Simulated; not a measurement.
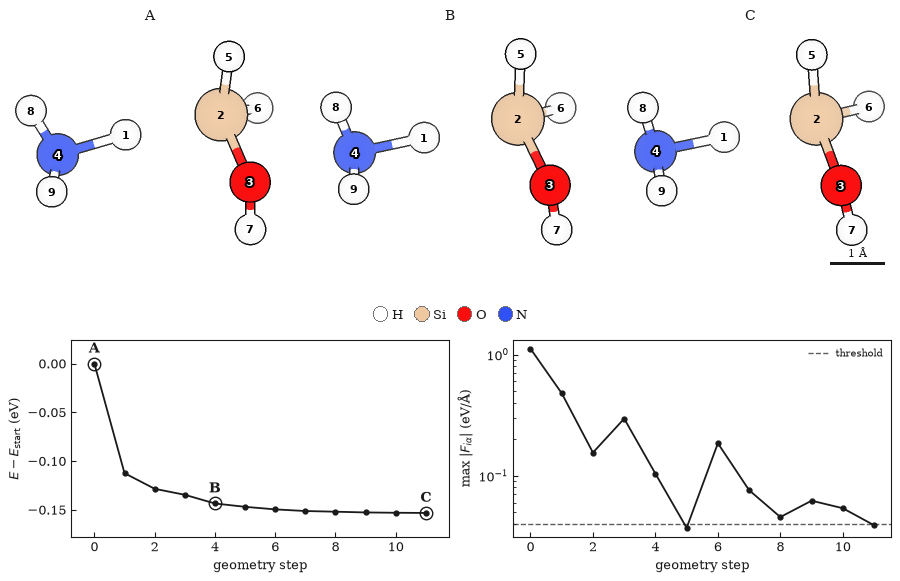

Frames of a constrained relaxation of SiNH$_{6}$O (multiplicity 2), marked on the history of the run. Style: ball-and-stick. Shown at a tilt.

The reaction that was planned forms H1–N4 and breaks H1–Si2 (atoms numbered from 1 in input order).

Theory: UKS PBE0-D4/def2-SVP. Set-up: held fixed: the distance between atoms 1 (H) and 4 (N), the distance between atoms 1 (H) and 2 (Si), counting from 1; force threshold 0.04 eV/Å; at most 150 steps.

> What happens along the run?

The energy falls by 0.153 eV in 11 geometry steps. The largest force component left free by the constraints goes from 1.1 to 0.039 eV/Å. The forces were under the threshold at step 5 (counted from 0), but the run went on from there. H8 moves most after the best rigid fit: 0.39 Å. By element the largest moves are H 0.39 Å, O 0.19 Å, Si 0.14 Å, N 0.09 Å. Some distances before and after: Si2–H6 1.456 → 1.503 Å, Si2–H5 1.450 → 1.491 Å, Si2–O3 1.630 → 1.671 Å, N4–H8 1.017 → 1.029 Å. Bond angles that change, for instance: H5–Si2–H6 117.2° → 110.3°, Si2–O3–H7 122.8° → 116.4°, H1–N4–H9 102.7° → 98.8°. The run took 14 s on 4 threads of Arm Neoverse V1, with other jobs on the host. From step 0 to 4: H atoms move most (0.18 Å), energy −0.143 eV. From step 4 to 11: H8 moves most (0.22 Å), energy −0.010 eV.

```csv
step,"E − E(0), eV","largest force component, eV/Å"
0,0.0000,1.1177
1,-0.1123,0.4796
2,-0.1284,0.1552
3,-0.1345,0.2959
4,-0.1434,0.1040
5,-0.1469,0.0371
6,-0.1495,0.1853
7,-0.1512,0.0760
8,-0.1519,0.0456
9,-0.1526,0.0622
10,-0.1530,0.0539
11,-0.1531,0.0390
```
